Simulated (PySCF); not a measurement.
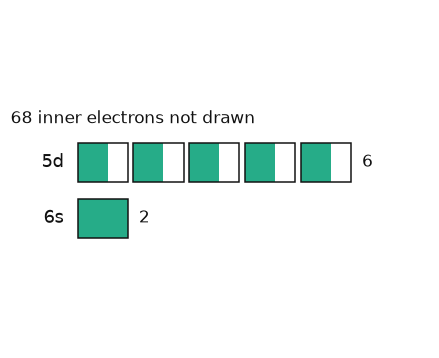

*The outer shells of the nominal configuration: a box for each of the 2l + 1 orbitals, shaded by the share of the shell that is filled, with the electron count at the right.*

# Atomic calculation for Re⁻

Re⁻, configuration 1s2 2s2 2p6 3s2 3p6 3d10 4s2 4p6 4d10 4f14 5s2 5p6 5d6 6s2, multiplicity 5. Computed at this level: unrestricted HF, aug-cc-pwCVDZ-PP with ECP60, scalar-relativistic core potential (PySCF).

Input file:
```python
from pyscf import gto, scf, dft, mp, cc
mol = gto.M(atom="Re 0 0 0", charge=-1, spin=4, symmetry="D2h",
            basis="aug-cc-pwCVDZ-PP",
            ecp="aug-cc-pwCVDZ-PP")
mf = scf.UHF(mol)
mf.irrep_nelec = {'Ag': (4, 2), 'B1g': (1, 1), 'B2g': (1, 0), 'B3g': (1, 0), 'B1u': (1, 1), 'B2u': (1, 1), 'B3u': (1, 1)}
mf.kernel()
```

The script is an equivalent of what the driver set up; the driver started from orbitals of its own, so the log can be shorter than this script's would be, and it computed the properties (radii, ⟨L²⟩, response) afterwards. It held the occupations shell by shell, which the script's counts by irreducible representation don't always enforce.

Hardware: 1 CPU thread, shared host.

Log (extracts):
```
damping factor = 0
level_shift factor = 0
DIIS = <class 'pyscf.scf.diis.CDIIS'>
diis_start_cycle = 1
diis_space = 10
diis_damp = 0
SCF conv_tol = 1e-09
SCF conv_tol_grad = None
number electrons alpha = 10  beta = 6
cycle= 1 E= -77.7642913623765  delta_E= -0.00231  |g|= 0.0144  |ddm|= 0.0486
cycle= 2 E= -77.7644142943218  delta_E= -0.000123  |g|= 0.00445  |ddm|= 0.0185
cycle= 3 E= -77.7644509077685  delta_E= -3.66e-05  |g|= 0.00188  |ddm|= 0.0143
cycle= 4 E= -77.7644639728603  delta_E= -1.31e-05  |g|= 0.00144  |ddm|= 0.00788
cycle= 5 E= -77.7644780866885  delta_E= -1.41e-05  |g|= 0.000647  |ddm|= 0.0147
cycle= 6 E= -77.7644827986624  delta_E= -4.71e-06  |g|= 0.000243  |ddm|= 0.0135
cycle= 7 E= -77.7644833709948  delta_E= -5.72e-07  |g|= 7.17e-05  |ddm|= 0.00664
cycle= 8 E= -77.7644834186399  delta_E= -4.76e-08  |g|= 3.44e-05  |ddm|= 0.00162
cycle= 9 E= -77.7644834345297  delta_E= -1.59e-08  |g|= 9.03e-06  |ddm|= 0.00147
cycle= 10 E= -77.7644834353721  delta_E= -8.42e-10  |g|= 2.48e-06  |ddm|= 0.000344
converged SCF energy = -77.7644834353721  <S^2> = 6.3023338  2S+1 = 5.1195054
```

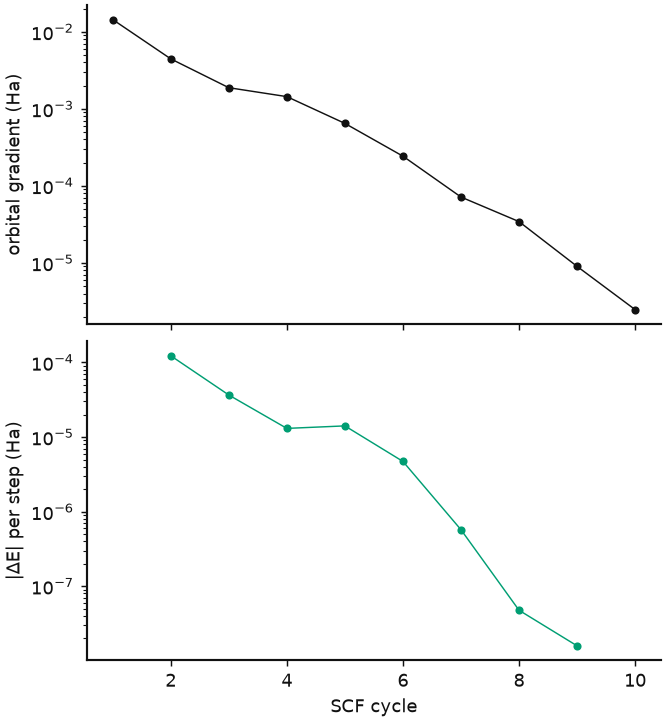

*Convergence: orbital gradient and change of the energy from step to step (the smallest changes aren't drawn) against the SCF cycle.*

The residual falls at every step. It goes from 0.014 to 2.5×10⁻⁶ in 10 steps.

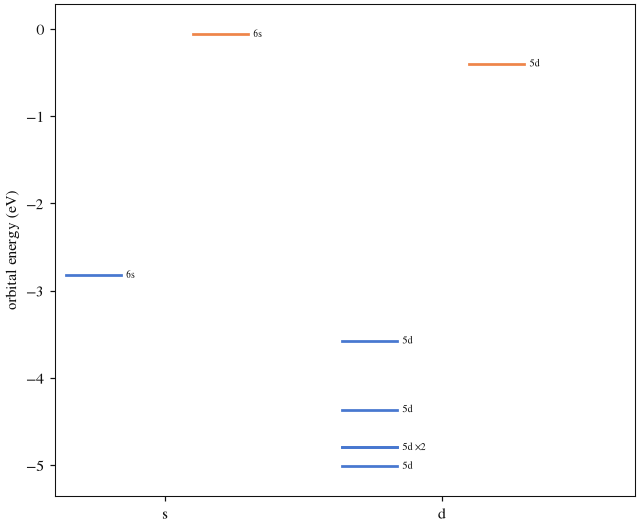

*Orbital energies of the mean field, from the top down to −5.01 eV, by angular momentum, α spin at the left of each column and β at the right; ×n counts the orbitals under one label.*

The highest filled orbital is 6s β at −0.0620 eV, the lowest empty one p β at 3.19 eV.

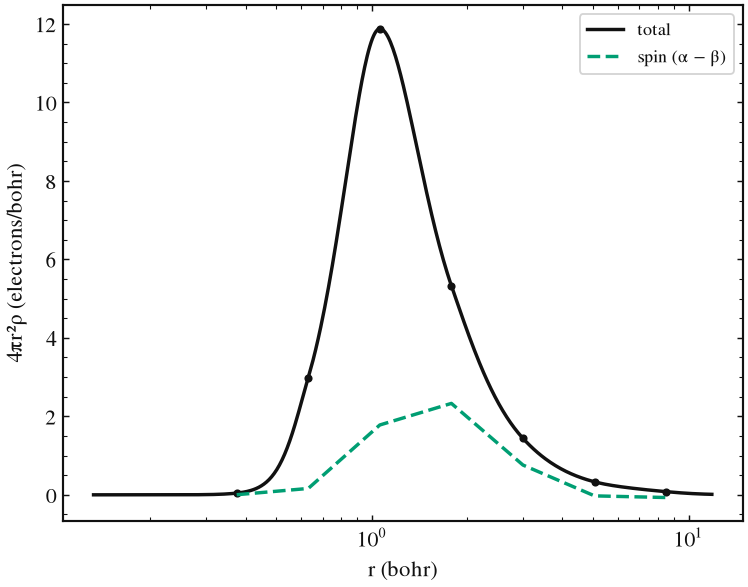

*Spherically averaged radial density 4πr²ρ of the mean field (valence electrons alone, under a core potential) and its spin part; markers are the stored points, which are sparse, and the line is a monotone interpolation between them.*

The largest stored value is 11.9 electrons/bohr at r = 1.1 bohr. Root-mean-square radii of the shells: 5s 1.13, 5p 1.32, 5d 2.28, 6s 5.12 bohr.

Results in brief:

```
                                                quantity                    value
                                                 outcome                converged
total energy (valence electrons, under a core potential)       −77.764483 hartree
                                                    ⟨S²⟩                    6.302
                                                    ⟨L²⟩                     6.03
                                          SCF iterations                       10
                                                CPU time  8.3 s (integrals apart)
```

Notes:

Limits: unstable response matrix: no polarizability.
